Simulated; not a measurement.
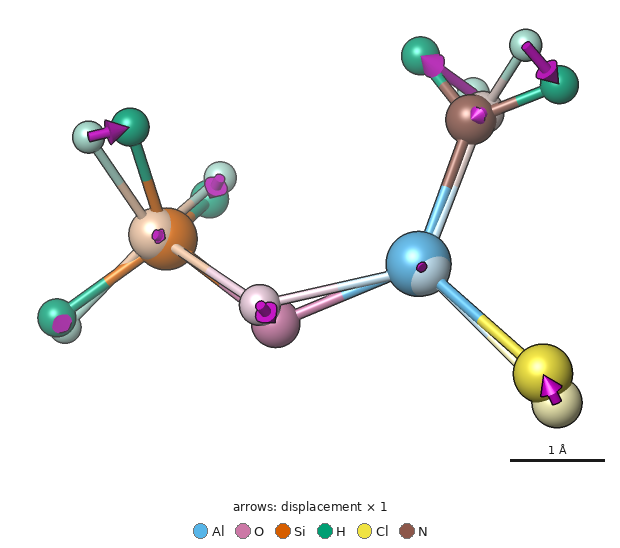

A relaxation of AlSiNH5OCl. The starting structure is drawn faded, the final one solid; purple arrows show the displacements, at their true length. The two geometries are superimposed by the best rigid fit.

The picture is a ball-and-stick view, seen at a tilt.

The run prepares the start of a later molecular dynamics calculation, from a guessed geometry.

These are results of an electronic-structure code, RKS PBE0/STO-3G, not measurements.

The input:
```yaml
crystal:
  periodic: [false, false, false]
  atoms:
    - { symbol: Al, position_ang: [0.0, 0.0, 0.0] }
    - { symbol: O, position_ang: [0.0, 0.0, 1.78] }
    - { symbol: Si, position_ang: [-1.3147, -0.4067, 2.7436] }
    - { symbol: H, position_ang: [-2.239, -1.2403, 1.9804] }
    - { symbol: H, position_ang: [-0.8506, -1.1432, 3.9157] }
    - { symbol: H, position_ang: [-1.9987, 0.8095, 3.1733] }
    - { symbol: Cl, position_ang: [1.9312, 0.0, -1.115] }
    - { symbol: "N", position_ang: [-1.6627, 0.0, -0.96] }
    - { symbol: H, position_ang: [-2.3316, -0.8164, -0.8614] }
    - { symbol: H, position_ang: [-1.9118, 0.8164, -1.5886] }
basis:
  gaussian: { orbitals: STO-3G }
hamiltonian:
  xc: pbe0
relax:
  f_tol: 0.02
  max_steps: 40
```

Launched with:
```bash
dft run input.yaml --threads 1 --pin off --max-ram 2048MiB --backend cpu --events-out ev --progress --plain --runs-dir out
```

**Atoms of which element are displaced furthest, and by how much?**

Hydrogen: up to 0.93 Å, against 0.37 Å for oxygen.

**What happened in the run?**

After 16 accepted moves (17 points after the start) the energy has fallen by 1.415 eV. Largest force component: 3.4 eV/Å at the start, 0.015 eV/Å at the end. The line search rejected the trial step at point 5 of the run, counted from 0. The forces were under the threshold at step 14 (counted from 0), but the run went on from there. The atom that moves furthest after the best rigid fit is H9 (0.93 Å). By element the largest moves are H 0.93 Å, O 0.37 Å, Cl 0.36 Å, N 0.21 Å, Si 0.16 Å, Al 0.08 Å. Some distances before and after: Al1–N8 1.920 → 1.717 Å, Al1–Cl7 2.230 → 2.076 Å, Al1–O2 1.780 → 1.673 Å, N8–H10 1.060 → 1.031 Å. Among the angles between lasting bonds that change: H9–N8–H10 120.0° → 109.5°, Al1–N8–H9 120.0° → 126.1°, O2–Al1–N8 120.0° → 125.5°. Among other motions, groups turn about Al1–N8 by about 60°, O2–Si3 by about 35°. The run took 30 s on 1 thread of Intel(R) Xeon(R) 6975P-C (Granite Rapids) (shared host), peak memory 0.19 GiB.

Limits of the set-up: STO-3G is a minimal basis, so the numbers are rough.
